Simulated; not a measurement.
# 1T-PtSe2 3 layers, AB: gap against applied field, fitted and tested on a withheld row

System: 1T-PtSe2 3 layers, AB, 6 Se and 3 Pt in the cell. Cell as run: a = 3.709, b = 3.709, c = 32.362 Å, angles 90.0, 90.0, 120.0°, 9 atoms. From the study “3-layer 1T-PtSe2 (AB) in a perpendicular field”.

Method: plane-wave DFT, PBE-D3(BJ), built-in PAW; response to a field along the normal, atoms held. The program's warnings: xc potential rough in thin density. Semilocal functionals give gaps that are too small, and excitons are not included. Spin-orbit coupling is left out, which matters for the bands of elements this heavy.

The smaller of the gaps on the path and on the k-mesh, counted as 0 under 0.03 eV.

Computed values, one withheld:

```csv
applied field (V/Å),gap (eV)
-0.4,0.3726
-0.3,?
-0.2,0.4769
-0.1,0.5135
-0.05,0.5271
0,0.5375
0.05,0.5448
0.1,0.5489
0.2,0.5480
0.3,0.5323
0.4,0.4997
```

Q: Fit the rows given and predict the gap at applied field = -0.3 V/Å.

**Law.** A field shifts band edges to first order where they sit on different layers and to second order through mixing, so the gap is fitted as a parabola in the field. In symbols, E_g = c0 + c1 F + c2 F², with gap in eV.

**Fit.** Least squares on 10 rows gives c0 = 0.537695, c1 = 0.164876 and c2 = -0.631294.

```
applied field (V/Å)  computed      fit  computed − fit
               -0.4    0.3726  0.37074         0.00186
               -0.2    0.4769  0.47947        -0.00257
               -0.1    0.5135  0.51489        -0.00139
              -0.05    0.5271  0.52787        -0.00077
                  0    0.5375  0.53770        -0.00020
               0.05    0.5448  0.54436         0.00044
                0.1    0.5489  0.54787         0.00103
                0.2    0.5480  0.54542         0.00258
                0.3    0.5323  0.53034         0.00196
                0.4    0.4997  0.50264        -0.00294
```

The linear term is 0.165 eV per V/Å and the quadratic one -0.631 eV per (V/Å)².

**Prediction.** At applied field = -0.3 V/Å the law predicts 0.43142 eV. The computed value is 0.4290 eV, 0.00242 below the prediction (0.6 % of it). The row lies between fitted rows, so this is an interpolation. The miss is 1.3 times the rms residual of the fit, 0.00182.

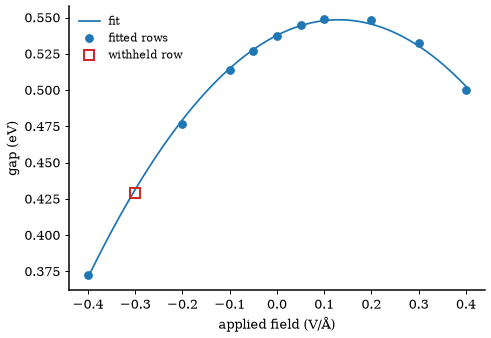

The rows, the fitted law and the withheld row.

Wall times in the study that this comes from, which may hold more runs than are used here (PBE-D3(BJ), PtSe2, 9 atoms, k-mesh 12×12×1, cutoff 420 eV), all on 4 threads of Arm Neoverse V1, shared host:

| run | runs | wall time |
| --- | --- | --- |
| SCF, bands and DOS | 1 | 60 s |
| SCF and bands | 10 | 60 to 62 s each |

[Logs are printed without paths, hosts, clocks, repeated set-up lines and the standing remarks that a program may print on its own settings, such as how far it seeks lower states.]

[Hosts, paths, dates, database ids (printed as entryN), source tags and the programs' standing remarks are cut or masked in the printed files.]

[Maps of the electrostatic potential energy from the program leave out the sawtooth potential of an applied field or a dipole correction, so their vacuum need not be flat; planar profiles and work functions include it.]
